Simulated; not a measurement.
# ClFMg: rigid scan of one bond length from a Python script

Wanted for ClFMg: a rigid scan of one bond length. SMILES: [F][Mg][Cl].

Computed with an electronic-structure code through its Python package. Level of theory: Hartree-Fock/def2-SVP.

**1. Starting point**

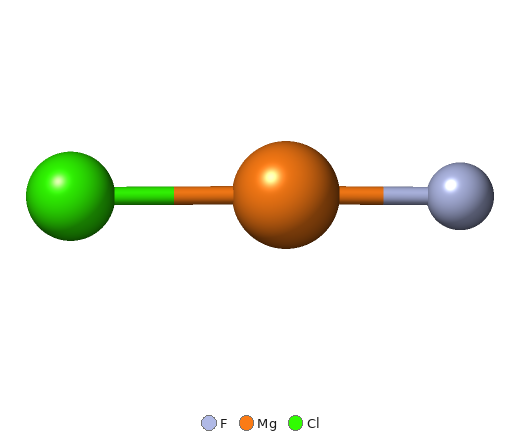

The starting structure, viewed from a chosen angle; fluorine light blue, magnesium orange, chlorine green.

The script reads clfmg.xyz:

```xyz
3

F    -1.66000    0.85720   -0.82380
Mg   -0.12280    0.05040   -0.05880
Cl    1.77190   -0.97240    0.86940
```

**2. Script**

File run_scan.py:

```python
import logging
import sys
import warnings

import dft as az
import numpy as np

logging.basicConfig(stream=sys.stdout, format="%(name)s: %(message)s")
logger = logging.getLogger("dft_job")
logger.setLevel(logging.INFO)

warnings.simplefilter("ignore", az.DeckWarning)

molecule = az.Crystal.molecule_from_extxyz("clfmg.xyz")

symbols = [site.symbol for site in molecule.cartesian_sites]
start = np.array([site.position_ang for site in molecule.cartesian_sites])
axis = (start[2] - start[1]) / np.linalg.norm(start[2] - start[1])
moving = [2]
lengths, energies = [2.063, 2.157, 2.251, 2.345, 2.438, 2.532, 2.626, 2.767], []
for length in lengths:
    xyz = start.copy()
    xyz[moving] += (length - np.linalg.norm(start[2] - start[1])) * axis
    point = az.Crystal.molecule()
    for symbol, place in zip(symbols, xyz):
        point = point.atom(symbol, place.tolist())
    job = point.calculation().basis(gaussian="def2-SVP").functional("HF")
    summary = job.run(threads=1, backend="cpu").report
    energies.append(summary["free_energy_ev"])
    logger.info(f"r = {length:6.3f} A  E = {energies[-1]:.5f} eV  <S^2> = {abs(summary['mean_field']['state']['spin_squared']):.3f}")

fit = np.polynomial.Polynomial.fit(lengths, np.array(energies) - min(energies), 4).convert()
roots = [r.real for r in fit.deriv().roots() if abs(r.imag) < 1e-9 and fit.deriv(2)(r.real) > 0]
r_e = min(roots, key=lambda r: abs(r - lengths[int(np.argmin(energies))]))
logger.info(f"minimum of the fit at {r_e:.4f} A, force constant {fit.deriv(2)(r_e):.2f} eV/A^2")
```

**3. The calls as engine input**

The engine receives this input (first run):

```yaml
crystal:
  periodic: [false, false, false]
  atoms:
    - { symbol: F, position_ang: [-1.66, 0.8572, -0.8238] }
    - { symbol: Mg, position_ang: [-0.1228, 0.0504, -0.0588] }
    - { symbol: Cl, position_ang: [1.5442728127285694, -0.8495219258240254, 0.7578870664351391] }
basis:
  gaussian:
    orbitals: def2-SVP
hamiltonian:
  xc: hf
```

**4. The run**

On the command line:

```bash
python run_scan.py
```

The program printed:

```text
dft_job: r =  2.063 A  E = -20636.76893 eV  <S^2> = 0.000
dft_job: r =  2.157 A  E = -20636.89886 eV  <S^2> = 0.000
dft_job: r =  2.251 A  E = -20636.88622 eV  <S^2> = 0.000
dft_job: r =  2.345 A  E = -20636.77329 eV  <S^2> = 0.000
dft_job: r =  2.438 A  E = -20636.59329 eV  <S^2> = 0.000
dft_job: r =  2.532 A  E = -20636.36515 eV  <S^2> = 0.000
dft_job: r =  2.626 A  E = -20636.10750 eV  <S^2> = 0.000
dft_job: r =  2.767 A  E = -20635.69191 eV  <S^2> = 0.000
dft_job: minimum of the fit at 2.1940 A, force constant 13.99 eV/A^2
```

Run time: 1.8 s. Hardware: 1 thread of Arm Neoverse V2, shared host; peak memory 0.15 GiB.

**5. Inputs of later runs**

The engine's inputs for some of the other runs:

Run 2, against run 1:

```diff
@@ -6 +6 @@
-    - { symbol: Cl, position_ang: [1.5442728127285694, -0.8495219258240254, 0.7578870664351391] }
+    - { symbol: Cl, position_ang: [1.6202325046318586, -0.890526608823278, 0.7950991770725133] }
```

Run 6, against run 1:

```diff
@@ -6 +6 @@
-    - { symbol: Cl, position_ang: [1.5442728127285694, -0.8495219258240254, 0.7578870664351391] }
+    - { symbol: Cl, position_ang: [1.9232631904162567, -1.0541091207883821, 0.9435517461045915] }
```

Run 7, against run 1:

```diff
@@ -6 +6 @@
-    - { symbol: Cl, position_ang: [1.5442728127285694, -0.8495219258240254, 0.7578870664351391] }
+    - { symbol: Cl, position_ang: [1.999222882319546, -1.0951138037876347, 0.9807638567419656] }
```

**6. What each run gave**

The 8 runs, in the order started:

| run | distance (Å) | energy from run 2 (eV) | SCF cycles | CPU time (s) |
| --- | --- | --- | --- | --- |
| 1 | 2.06 | 0.1299 | 14 | 0.17 |
| 2 | 2.16 | 0.0000 | 14 | 0.16 |
| 3 | 2.25 | 0.0126 | 14 | 0.16 |
| 4 | 2.35 | 0.1256 | 14 | 0.16 |
| 5 | 2.44 | 0.3056 | 15 | 0.16 |
| 6 | 2.53 | 0.5337 | 15 | 0.16 |
| 7 | 2.63 | 0.7914 | 15 | 0.17 |
| 8 | 2.77 | 1.2070 | 15 | 0.17 |

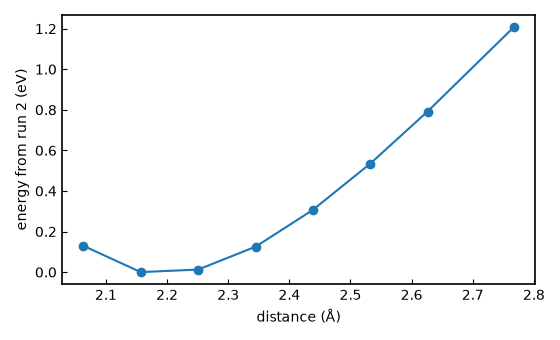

Energy against distance; lines join the points.

**7. Outcome**

| quantity | value |
| --- | --- |
| bond length at the fit's minimum | 2.1940 Å |
| runs compared | 8 |
| range of energy | 1.207 eV |
| lowest point, distance (Å) | 2.16 |

**Reading.** The lowest point, at 2.16, lies inside the range. The ends stand 0.13 and 1.21 eV above it. The distance scanned is the script's pair 1, 2. Reading the output:
- The rest of the molecule is held rigid at a force-field or estimated start geometry, and the basis set is modest; single-reference methods fail as a bond breaks.
- The orbitals are restricted, so S² is zero by construction.
